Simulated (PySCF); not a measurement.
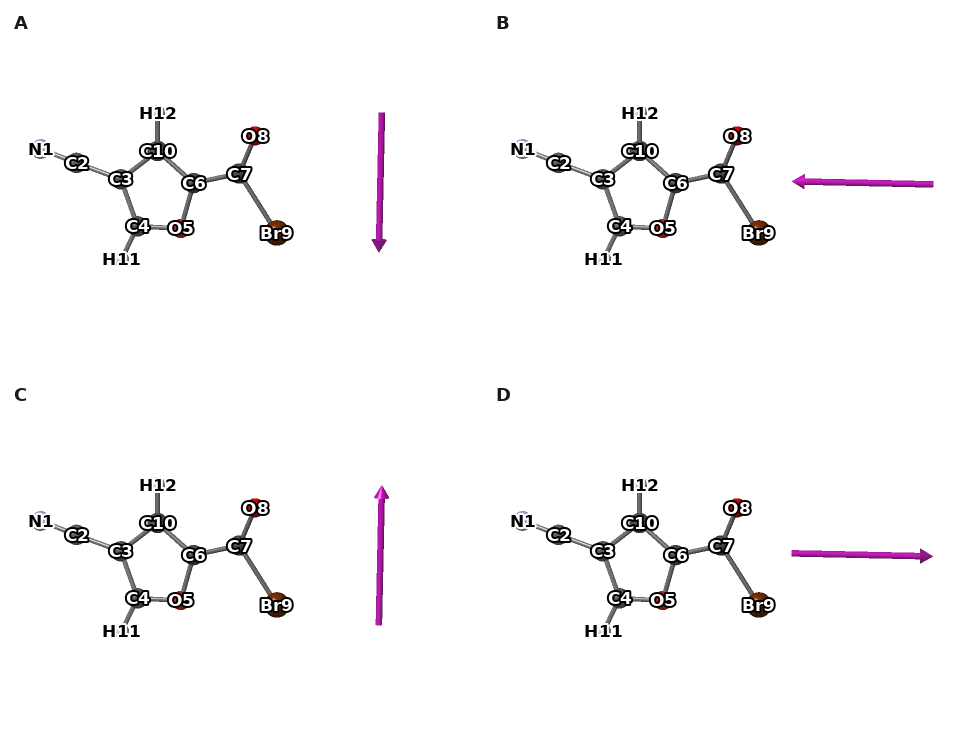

The same molecule four times, each with an arrow. The computed structure is the end point of a GFN2-xTB optimisation. No frequency run is at hand to confirm it as a minimum. Method: CAM-B3LYP/def2-SVPD, gas phase (PySCF 2.14.0).

Question: Which arrow points along the dipole moment, from the negative to the positive end?

Answer: A. The dipole moment is 1.98 D; it points from the side of H12 to the side of H11 (the outermost atoms at the two ends).

The geometry is semi-empirical. Around Br such bond lengths and angles can be off by a tenth of an ångström or more and by several degrees, and values that hang on the shape move with them.

Cost: the TDDFT CAM-B3LYP/def2-SVPD run behind this (12 atoms in its input) took 2.4 min on one thread (processor not recorded).
